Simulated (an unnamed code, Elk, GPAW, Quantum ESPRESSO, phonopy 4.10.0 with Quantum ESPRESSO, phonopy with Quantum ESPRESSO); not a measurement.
# RePb3 (Pm-3m): zone-centre modes from displaced atoms

Is this structure of RePb3 (Pm-3m) stable at the zone centre?

Method: DFT LDA, scalar-relativistic, plane waves, JTH PAW pseudopotentials (first level), in Quantum ESPRESSO 7.5.

The structure was built from a prototype and need not be the compound's stable phase.

### Step 1. Set-up

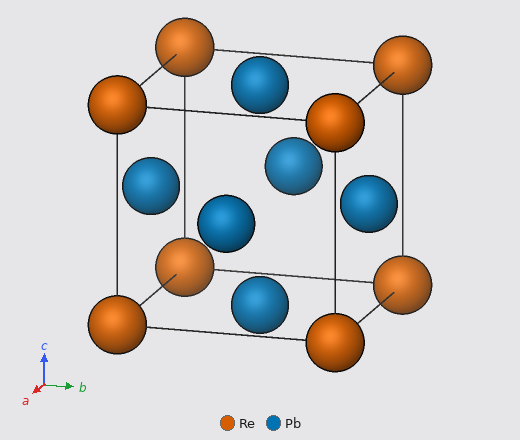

The cell as given, slightly off an axis (rhenium orange, lead blue). Some periodic images of atoms are drawn too.

### Step 2. A probe with smearing

A cheap run with smearing and empty bands tells whether the crystal has a gap, which sets the smearing width and the k meshes later on.

This step: DFT LDA, scalar-relativistic, plane waves, PAW; PAW set soft_1 (unnamed code).

input.yaml

```yaml
crystal:
  lattice:
    - [4.69493948, 0.0, 0.0]
    - [0.0, 4.69493948, 0.0]
    - [0.0, 0.0, 4.69493948]
  atoms:
    - { symbol: Re, position: [0.0, 0.0, 0.0] }
    - { symbol: Pb, position: [0.0, 0.5, 0.5] }
    - { symbol: Pb, position: [0.5, 0.0, 0.5] }
    - { symbol: Pb, position: [0.5, 0.5, 0.0] }
kpoints:
  mp_grid: { grid: [4, 4, 4] }
hamiltonian:
  xc: lda
  pseudopotentials: { kind: paw, paw: { folder: soft_1 }, xc_functional: pbe }
scf:
  occupations: { method: gaussian, width: 0.1 }
output:
  forces: true
  stress: true
  eigenvalues: true
```

Started as:

```
$ dft run input.yaml --threads 2 --pin off --max-ram 5120MiB --backend cpu --events-out ev --progress --plain --runs-dir out
```

Numbers of over 12 decimals in the logs are rounded to 6 here.

The program printed:

```text
Engine: dft, x86_64-unknown-linux-gnu
Pseudopotentials: kind: paw
Pseudopotential: Re, paw, valence charge 15, recommended cutoff 420 eV (normal), soft_1/Re.paw
Pseudopotential: Pb, paw, valence charge 14, recommended cutoff 420 eV (normal), soft_1/Pb.paw
Functional definition: SPW92
  exchange = slater_x
  correlation = pw_c
Crystal: 4 atoms, lattice volume = 103.488 Å³
Basis set: ecut = 420 eV, 2007 PW (Γ)
Bands: 35, of which v1, the nominal top of the filled ones, is band 29 counted from 1 (28 counted from 0)
Symmetry: 48 space group operations
Space group: Pm-3m (ITA 221), of the structure as read, at distance tolerance 4.7e-5 Å
k-points: 10 of 64
Non-local potential: Re, projectors of the file, l = 0: 3, l = 1: 2, l = 2: 2, l = 3: 1
Non-local potential: Pb, projectors of the file, l = 0: 2, l = 1: 2, l = 2: 2, l = 3: 1
[...]
Σ components = -45416.003683   (vs F -45416.003683, Δ=0.00e0)
--- Forces (eV/Å), atoms counted from 1 ---
  atom   1  Re    -0.00000000     0.00000000     0.00000000
  atom   2  Pb     0.00000000     0.00000000     0.00000000
  atom   3  Pb     0.00000000    -0.00000000     0.00000000
  atom   4  Pb     0.00000000    -0.00000000     0.00000000
  max |Σ_I F_I| component: 4.90e-29 eV/Å
--- Stress (GPa, compression-positive) ---
       -7.143657       0.000000       0.000000
        0.000000      -7.143657       0.000000
        0.000000       0.000000      -7.143657
  P = ⅓ Tr σ = -7.1437 GPa (-71.437 kbar)
--- Band table (eV; the first three rows and the last of 10) ---
  k-point 0: bands = [... 25 lower, 12.4246, 12.4246, 12.4246, 12.7480, 12.7480, 12.7836, 15.5563, 15.5563, ... 2 higher]
  k-point 1: bands = [... 25 lower, 11.6271, 12.4213, 12.4531, 12.4531, 12.8135, 14.5610, 15.3045, 15.3045, ... 2 higher]
  k-point 2: bands = [... 25 lower, 11.1843, 12.4180, 12.8927, 12.9924, 12.9924, 14.0090, 14.0587, 14.0587, ... 2 higher]
  k-point 9: bands = [... 25 lower, 9.2997, 11.6006, 12.7941, 12.7941, 13.2133, 13.2133, 13.2133, 19.4652, ... 2 higher]
[key lines of the parts left out:]
SCF converged after 9 iterations
Free energy (F): -45416.003683 eV
Fermi energy:    12.770494 eV
```

Elapsed: 0.74 s, on 2 threads of Intel Xeon 6975P-C (Granite Rapids), shared host; peak memory 0.41 GiB.

Worked out from the results:

* pressure: -7.144 GPa
* volume per atom: 25.87 Å³
* gap on the k-mesh: 0 eV

No gap opens on this mesh, so smearing is kept; the start stands at -7.1 GPa.

### Step 3. Relaxing the cell, Quantum ESPRESSO LDA

A level has its own equilibrium cell, which is sought here; levels that aren't relaxed below take the first one's cell. Plane waves with JTH PAW potentials: the basis doesn't move with the atoms and converges with the cutoff.

This step: DFT LDA, scalar-relativistic, plane waves, JTH PAW pseudopotentials (Quantum ESPRESSO 7.5).

relax.py

```python
import os
import numpy as np
from ase.io import read, write
from ase.calculators.espresso import Espresso, EspressoProfile
from ase.constraints import FixSymmetry
from ase.optimize import BFGS
from ase.filters import FrechetCellFilter

def calculator(label):
    return Espresso(profile=EspressoProfile(command='mpirun -n 2 pw.x -nk 2', pseudo_dir=os.path.abspath('pseudo')), directory=label,
                    pseudopotentials={'Re': 'Re.upf', 'Pb': 'Pb.upf'}, kpts=(10, 10, 10),
                    input_data=dict(ecutwfc=54.0, ecutrho=270.0, occupations='smearing', smearing='fd', degauss=0.00735, conv_thr=1e-10,
                                    mixing_beta=0.7, electron_maxstep=200, tprnfor=True, tstress=True))

atoms = read('POSCAR')
atoms.set_constraint(FixSymmetry(atoms, symprec=1e-3))
atoms.calc = calculator('relax')
opt = BFGS(FrechetCellFilter(atoms), trajectory='relax.traj')
if not opt.run(fmax=0.002, steps=80):
    raise RuntimeError('relaxation not converged')
print('cell', atoms.cell.cellpar().round(4), 'volume per atom', round(atoms.get_volume() / len(atoms), 4))
```

POSCAR

```
Re Pb
 1.0000000000000000
     4.6949394800000004    0.0000000000000000    0.0000000000000000
     0.0000000000000000    4.6949394800000004    0.0000000000000000
     0.0000000000000000    0.0000000000000000    4.6949394800000004
 Re  Pb 
   1   3
Direct
  0.0000000000000000  0.0000000000000000  0.0000000000000000
  0.0000000000000000  0.5000000000000000  0.5000000000000000
  0.5000000000000000  0.0000000000000000  0.5000000000000000
  0.5000000000000000  0.5000000000000000  0.0000000000000000
```

Started as:

```
$ python relax.py
```

The program printed:

```text
[clock times left out]
Step          Energy          fmax
BFGS:    0   -45182.460500        1.222672
BFGS:    1   -45182.517601        1.101700
BFGS:    2   -45182.706144        0.245543
BFGS:    3   -45182.721423        0.036046
BFGS:    4   -45182.720840        0.000424
cell [ 4.5207  4.5207  4.5207 90.     90.     90.    ] volume per atom 23.0974
```

Relaxation path:

```tsv
step	energy less that of the first step (eV)	volume (Å³)
1	0.0000	103.49
2	-0.0571	102.14
3	-0.2456	90.65
4	-0.2609	92.65
5	-0.2603	92.39
```

```tsv
conventional cell, symmetrised	before	after	change
a (Å)	4.695	4.521	-3.7 %
b (Å)	4.695	4.521	-3.7 %
c (Å)	4.695	4.521	-3.7 %
volume (Å³/atom)	25.87	23.10	-10.7 %
```

The relaxed structure:

```cif
data_structure
_symmetry_space_group_name_H-M 'P 1'
_symmetry_Int_Tables_number 1
_cell_length_a 4.5207
_cell_length_b 4.5207
_cell_length_c 4.5207
_cell_angle_alpha 90.000
_cell_angle_beta 90.000
_cell_angle_gamma 90.000
_cell_volume 92.39
loop_
_atom_site_label
_atom_site_type_symbol
_atom_site_fract_x
_atom_site_fract_y
_atom_site_fract_z
_atom_site_occupancy
Re1 Re 0.00000 0.00000 0.00000 1
Pb2 Pb 0.00000 0.50000 0.50000 1
Pb3 Pb 0.50000 0.00000 0.50000 1
Pb4 Pb 0.50000 0.50000 0.00000 1
```

Numbers from this step:

```yaml
volume_per_atom: 23.10 Å³
```

The cutoff is raised for this step, since the stress converges more slowly than the forces and a low one would shrink the cell.

### Step 4. Forces on displaced atoms, Quantum ESPRESSO LDA (own cell)

At the zone centre all cells move alike, so single atoms of the unit cell are moved, by 0.01 Å along the few directions that symmetry leaves unlike.

forces.py

```python
import os
import numpy as np
from ase.io import read, write
from ase.calculators.espresso import Espresso, EspressoProfile
from glob import glob

def calculator(label):
    return Espresso(profile=EspressoProfile(command='mpirun -n 2 pw.x -nk 2', pseudo_dir=os.path.abspath('pseudo')), directory=label,
                    pseudopotentials={'Re': 'Re.upf', 'Pb': 'Pb.upf'}, kpts=(10, 10, 10),
                    input_data=dict(ecutwfc=40.0, ecutrho=200.0, occupations='smearing', smearing='fd', degauss=0.00735, conv_thr=1e-10,
                                    mixing_beta=0.7, electron_maxstep=200, tprnfor=True, tstress=False))

forces = []
for name in sorted(glob('POSCAR-*')):
    atoms = read(name, format='vasp')
    atoms.calc = calculator(name.replace('POSCAR', 'disp'))
    forces.append(atoms.get_forces())
    print(name, 'energy', round(atoms.get_potential_energy(), 6), 'eV  largest force', round(float(abs(forces[-1]).max()), 5), 'eV/A', flush=True)
np.save('forces.npy', np.array(forces))
```

POSCAR

```
Re Pb
 1.0000000000000000
     4.5207178999999984    0.0000000000000000    0.0000000000000000
     0.0000000000000000    4.5207178999999984    0.0000000000000000
     0.0000000000000000    0.0000000000000000    4.5207178999999984
 Re  Pb 
   1   3
Direct
  0.0000000000000000  0.0000000000000000  0.0000000000000000
  0.0000000000000000  0.5000000000000000  0.5000000000000000
  0.5000000000000000  0.0000000000000000  0.5000000000000000
  0.5000000000000000  0.5000000000000000  0.0000000000000000
```

displace.py

```python
import phonopy
from phonopy.interface.calculator import read_crystal_structure, write_supercells_with_displacements

cell, info = read_crystal_structure('POSCAR', interface_mode='vasp')
ph = phonopy.Phonopy(cell, supercell_matrix=[1, 1, 1], primitive_matrix='P')
ph.generate_displacements(distance=0.01)
write_supercells_with_displacements('vasp', ph.supercell, ph.supercells_with_displacements)
ph.save('phonopy_disp.yaml')
print(len(ph.supercells_with_displacements), 'displaced supercells of', len(ph.supercell), 'atoms')
```

Started as:

```
$ python displace.py
$ python forces.py
```

The program printed:

```text
POSCAR-001 energy -45182.635171 eV  largest force 0.01712 eV/A
POSCAR-002 energy -45182.634867 eV  largest force 0.0471 eV/A
```

The largest force components lie between 0.017 and 0.047 eV/Å. The forces are taken at 40 Ry, well under the cutoff of the relaxation, so they carry a larger basis error.

### Step 5. From forces to phonons, Quantum ESPRESSO LDA (own cell)

Forces over shifts give the constants, symmetry fills in the rest, and the drift of the forces is removed so that the acoustic modes vanish at Γ.

phonons.py

```python
import numpy as np
import phonopy

ph = phonopy.load('phonopy_disp.yaml', produce_fc=False, is_nac=False)
f = np.load('forces.npy')
ph.forces = f - f.mean(axis=1, keepdims=True)
ph.produce_force_constants()
ph.symmetrize_force_constants()
ph.run_qpoints([[0, 0, 0]])
print('THz', np.round(ph.qpoints.frequencies[0], 3))
ph.set_irreps([0, 0, 0], degeneracy_tolerance=0.05)
ph.show_irreps()
```

Started as:

```
$ python phonons.py
```

The program printed:

```text
THz [-1.709 -1.709 -1.709 -0.     0.     0.     1.228  1.228  1.228  3.456
  3.456  3.456]

-------------------------------
  Irreducible representations
-------------------------------
q-point: [0. 0. 0.]
Point group: m-3m
Point group at q-point: m-3m

Original rotation matrices:

     1         2         3         4         5         6
 --------  --------  --------  --------  --------  --------
  1  0  0  -1  0  0   0 -1  0   0  1  0  -1  0  0   1  0  0
  0  1  0   0 -1  0   1  0  0  -1  0  0   0 -1  0   0  1  0
  0  0  1   0  0 -1   0  0  1   0  0 -1   0  0  1   0  0 -1

     7         8         9        10        11        12
 --------  --------  --------  --------  --------  --------
  0  1  0   0 -1  0   1  0  0  -1  0  0   0 -1  0   0  1  0
 -1  0  0   1  0  0   0 -1  0   0  1  0  -1  0  0   1  0  0
  0  0  1   0  0 -1   0  0 -1   0  0  1   0  0 -1   0  0  1

    13        14        15        16        17        18
 --------  --------  --------  --------  --------  --------
 -1  0  0   1  0  0   0  1  0   0 -1  0   0  0  1   0  0 -1
  0  1  0   0 -1  0   1  0  0  -1  0  0   1  0  0  -1  0  0
  0  0 -1   0  0  1   0  0 -1   0  0  1   0  1  0   0 -1  0

    19        20        21        22        23        24
 --------  --------  --------  --------  --------  --------
  0  0  1   0  0 -1   0  0  1   0  0 -1   0  0  1   0  0 -1
  0 -1  0   0  1  0  -1  0  0   1  0  0   0  1  0   0 -1  0
  1  0  0  -1  0  0   0 -1  0   0  1  0  -1  0  0   1  0  0

    25        26        27        28        29        30
 --------  --------  --------  --------  --------  --------
  0  0 -1   0  0  1   0  0 -1   0  0  1   0  0 -1   0  0  1
  1  0  0  -1  0  0   0 -1  0   0  1  0  -1  0  0   1  0  0
  0 -1  0   0  1  0  -1  0  0   1  0  0   0  1  0   0 -1  0

    31        32        33        34        35        36
 --------  --------  --------  --------  --------  --------
  0  0 -1   0  0  1   0  1  0   0 -1  0   1  0  0  -1  0  0
[...]
37        38        39        40        41        42
 --------  --------  --------  --------  --------  --------
[...]
43        44        45        46        47        48
 --------  --------  --------  --------  --------  --------
[...]
Transformation matrix:

 1.000  0.000  0.000
 0.000  1.000  0.000
 0.000  0.000  1.000

Rotation matrices after transformation matrix:

     E         i        C4        S4       C4^2       sgh
 --------  --------  --------  --------  --------  --------
[...]
C4        S4       C4^2       sgh       C2        sgd
 --------  --------  --------  --------  --------  --------
[...]
C4^2       sgh       C2        sgd       C3        S6
 --------  --------  --------  --------  --------  --------
[...]
C2        sgd       C3        S6        C4        S4
 --------  --------  --------  --------  --------  --------
[...]
C3        S6        C2        sgd       C3        S6
 --------  --------  --------  --------  --------  --------
[...]
C4        S4        C3        S6        C4        S4
 --------  --------  --------  --------  --------  --------
[...]
0  1  0   0 -1  0   0  0  1   0  0 -1   0  0  1   0  0 -1
  1  0  0  -1  0  0   1  0  0  -1  0  0   0 -1  0   0  1  0

    C3        S6        C2        sgd       C3        S6
 --------  --------  --------  --------  --------  --------
  0 -1  0   0  1  0  -1  0  0   1  0  0   0 -1  0   0  1  0
  0  0  1   0  0 -1   0  0  1   0  0 -1   0  0 -1   0  0  1
 -1  0  0   1  0  0   0  1  0   0 -1  0   1  0  0  -1  0  0

    C2        sgd       C3        S6        C4        S4
 --------  --------  --------  --------  --------  --------
 -1  0  0   1  0  0   0  1  0   0 -1  0   1  0  0  -1  0  0
  0  0 -1   0  0  1   0  0 -1   0  0  1   0  0 -1   0  0  1
  0 -1  0   0  1  0  -1  0  0   1  0  0   0  1  0   0 -1  0

Character table:

  1 (  -1.709): T1u
    ( 3,   0.0) ( 3, 180.0) ( 1,   0.0) ( 1, 180.0) ( 1, 180.0) ( 1,   0.0)
    ( 1,   0.0) ( 1, 180.0) ( 1, 180.0) ( 1,   0.0) ( 1, 180.0) ( 1,   0.0)
    ( 1, 180.0) ( 1,   0.0) ( 1, 180.0) ( 1,   0.0) ( 0,   0.0) ( 0,   0.0)
    ( 1, 180.0) ( 1,   0.0) ( 0,   0.0) ( 0,   0.0) ( 1,   0.0) ( 1, 180.0)
    ( 0,   0.0) ( 0,   0.0) ( 1, 180.0) ( 1,   0.0) ( 0,   0.0) ( 0,   0.0)
    ( 1,   0.0) ( 1, 180.0) ( 0,   0.0) ( 0,   0.0) ( 1,   0.0) ( 1, 180.0)
    ( 0,   0.0) ( 0,   0.0) ( 1, 180.0) ( 1,   0.0) ( 0,   0.0) ( 0,   0.0)
    ( 1, 180.0) ( 1,   0.0) ( 0,   0.0) ( 0,   0.0) ( 1,   0.0) ( 1, 180.0)

  4 (   0.000): T1u
    ( 3,   0.0) ( 3, 180.0) ( 1,   0.0) ( 1, 180.0) ( 1, 180.0) ( 1,   0.0)
    ( 1,   0.0) ( 1, 180.0) ( 1, 180.0) ( 1,   0.0) ( 1, 180.0) ( 1,   0.0)
    ( 1, 180.0) ( 1,   0.0) ( 1, 180.0) ( 1,   0.0) ( 0,   0.0) ( 0,   0.0)
    ( 1, 180.0) ( 1,   0.0) ( 0,   0.0) ( 0,   0.0) ( 1,   0.0) ( 1, 180.0)
    ( 0,   0.0) ( 0,   0.0) ( 1, 180.0) ( 1,   0.0) ( 0,   0.0) ( 0,   0.0)
    ( 1,   0.0) ( 1, 180.0) ( 0,   0.0) ( 0,   0.0) ( 1,   0.0) ( 1, 180.0)
    ( 0,   0.0) ( 0,   0.0) ( 1, 180.0) ( 1,   0.0) ( 0,   0.0) ( 0,   0.0)
    ( 1, 180.0) ( 1,   0.0) ( 0,   0.0) ( 0,   0.0) ( 1,   0.0) ( 1, 180.0)

  7 (   1.228): T2u
[...]
10 (   3.456): T1u
    ( 3,   0.0) ( 3, 180.0) ( 1,   0.0) ( 1, 180.0) ( 1, 180.0) ( 1,   0.0)
    ( 1,   0.0) ( 1, 180.0) ( 1, 180.0) ( 1,   0.0) ( 1, 180.0) ( 1,   0.0)
    ( 1, 180.0) ( 1,   0.0) ( 1, 180.0) ( 1,   0.0) ( 0,   0.0) ( 0,   0.0)
    ( 1, 180.0) ( 1,   0.0) ( 0,   0.0) ( 0,   0.0) ( 1,   0.0) ( 1, 180.0)
    ( 0,   0.0) ( 0,   0.0) ( 1, 180.0) ( 1,   0.0) ( 0,   0.0) ( 0,   0.0)
    ( 1,   0.0) ( 1, 180.0) ( 0,   0.0) ( 0,   0.0) ( 1,   0.0) ( 1, 180.0)
    ( 0,   0.0) ( 0,   0.0) ( 1, 180.0) ( 1,   0.0) ( 0,   0.0) ( 0,   0.0)
    ( 1, 180.0) ( 1,   0.0) ( 0,   0.0) ( 0,   0.0) ( 1,   0.0) ( 1, 180.0)
```

Worked out from the results:

| Item | Value |
| --- | --- |
| highest optical zone-centre mode (no LO-TO term) | 115.3 cm⁻¹ |
| lowest optical zone-centre mode | -57.02 cm⁻¹ |

No LO-TO term; unit eigenvectors of the mass-weighted matrix. The modes at Γ (shares of kinetic energy by element, %) (negative means imaginary):

```tsv
mode	frequency (cm⁻¹)	symmetry	Re %	Pb %
1	-57.0	T1u	77	23
2	-57.0	T1u	77	23
3	-57.0	T1u	77	23
4	0.0	T1u	23	77
5	0.0	T1u	23	77
6	0.0	T1u	23	77
7	41.0	T2u	0	100
8	41.0	T2u	0	100
9	41.0	T2u	0	100
10	115.3	T1u	0	100
11	115.3	T1u	0	100
12	115.3	T1u	0	100
```

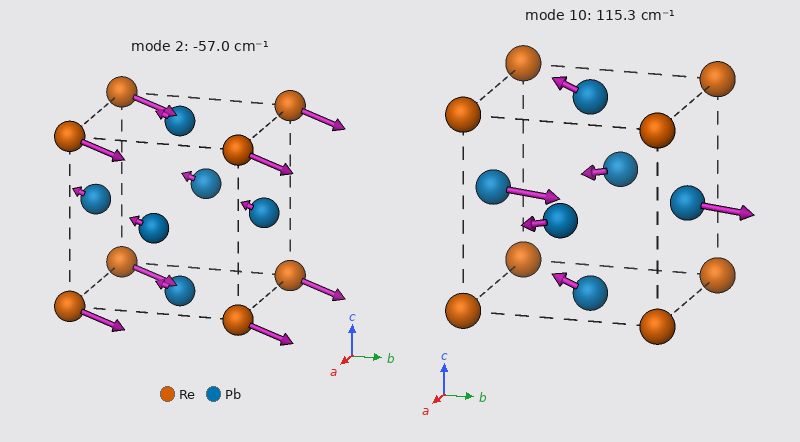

Displacement patterns of modes 2 and 10 at Γ; arrows are exaggerated. Some periodic images of atoms are drawn too.

The lowest optical mode at Γ is imaginary, 57i cm⁻¹.

### Step 6. Displaced cells, GPAW LDA dzp

Atomic orbitals (dzp) on a grid make a smaller and less complete basis than plane waves.

This step: DFT LDA, scalar-relativistic, numerical atomic orbitals (dzp), GPAW PAW setups (GPAW 26.7.0).

forces.py

```python
import os
import numpy as np
from ase.io import read, write
from gpaw import GPAW, FermiDirac
from glob import glob
from ase.parallel import parprint, world

def calculator(label):
    return GPAW(mode='lcao', basis='dzp', h=0.14, xc='LDA', kpts={'size': (10, 10, 10), 'gamma': True},
                occupations=FermiDirac(0.1), convergence={'density': 1e-7}, maxiter=200, txt=label + '.txt')

forces = []
for name in sorted(glob('POSCAR-*')):
    atoms = read(name, format='vasp')
    atoms.calc = calculator(name.replace('POSCAR', 'disp'))
    forces.append(atoms.get_forces())
    parprint(name, 'energy', round(atoms.get_potential_energy(), 6), 'eV  largest force', round(float(abs(forces[-1]).max()), 5), 'eV/A', flush=True)
if world.rank == 0:
    np.save('forces.npy', np.array(forces))
```

POSCAR is that of step 4.

displace.py is that of step 4.

Started as:

```
$ python displace.py
$ mpirun -n 2 gpaw python forces.py
```

The program printed:

```text

```

The run was cut off at its time limit.

The time allotted to this level ran out, so this level gives no phonons.

### Step 7. Forces on displaced atoms, Elk LDA

An all-electron basis needs no pseudopotential; its forces carry a basis error. Each shift is made both ways, which removes forces left at rest.

This step: DFT LDA, all-electron LAPW, scalar-relativistic valence (Elk 11.2.3 (patched)).

forces.py

```python
import os
import numpy as np
from ase.io import read, write
from ase.calculators.elk import ELK, ElkProfile
from glob import glob

def calculator(label):
    return ELK(profile=ElkProfile(command='elk', sppath=os.path.abspath('species') + '/'), directory=label, tasks=[0], xctype=3, ngridk=np.array((10, 10, 10)),
               rgkmax=7.0, gmaxvr=14.0, lmaxo=8, lmaxapw=10, stype=3, swidth=0.00367, epspot=1e-8, epsengy=1e-6, maxscl=200, mixtype=3, nempty=6)

forces = []
for name in sorted(glob('POSCAR-*')):
    atoms = read(name, format='vasp')
    atoms.calc = calculator(name.replace('POSCAR', 'disp'))
    forces.append(atoms.get_forces())
    print(name, 'energy', round(atoms.get_potential_energy(), 6), 'eV  largest force', round(float(abs(forces[-1]).max()), 5), 'eV/A', flush=True)
np.save('forces.npy', np.array(forces))
```

POSCAR is that of step 6.

Edit displace.py of step 6 so:

```diff
@@ -5,3 +5,3 @@
 ph = phonopy.Phonopy(cell, supercell_matrix=[1, 1, 1], primitive_matrix='P')
-ph.generate_displacements(distance=0.01)
+ph.generate_displacements(distance=0.03, is_plusminus=True)
 write_supercells_with_displacements('vasp', ph.supercell, ph.supercells_with_displacements)
```

Started as:

```
$ python displace.py
$ OMP_NUM_THREADS=2 python forces.py
```

The program printed:

```text
POSCAR-001 energy -2162228.547459 eV  largest force 0.04889 eV/A
POSCAR-002 energy -2162228.547447 eV  largest force 0.04895 eV/A
POSCAR-003 energy -2162228.544702 eV  largest force 0.1445 eV/A
```

The run was cut off at its time limit.

The time allotted to this level ran out, so this level gives no phonons.

### Step 8. Outcome

```yaml
space_group_after_relaxation: Pm-3m
highest_optical_zone_centre_mode_no_lo_to_term_first_level: 115.3 cm⁻¹
```

In words: With Quantum ESPRESSO LDA the optical modes of RePb3 at the zone centre run from 57i to 115 cm⁻¹, so the structure is a saddle point at this level. No phonons were obtained from GPAW LDA dzp and Elk LDA. These are harmonic frequencies at zero temperature: anharmonic shifts and linewidths and thermal expansion are left out. Spin-orbit coupling is left out, which can matter for the heavy elements here. In a metal the frequencies hang on the k mesh and the smearing, most of all near Kohn anomalies. The runs are without spin polarisation, although the cell has an odd electron count or an open d or f shell, so a magnetic state was not tested. The unnamed code's run uses PAW files made for PBE under another functional. The structure is a hypothetical one, built on a prototype.

[Host names and launcher messages were left out of these logs when they were recorded.]

[Logs are printed without paths, hosts, clocks, repeated set-up lines and the standing remarks that a program may print on its own settings, such as how far it seeks lower states.]

[Hosts, paths, dates, database ids (printed as entryN), source tags and the programs' standing remarks are cut or masked in the printed files.]
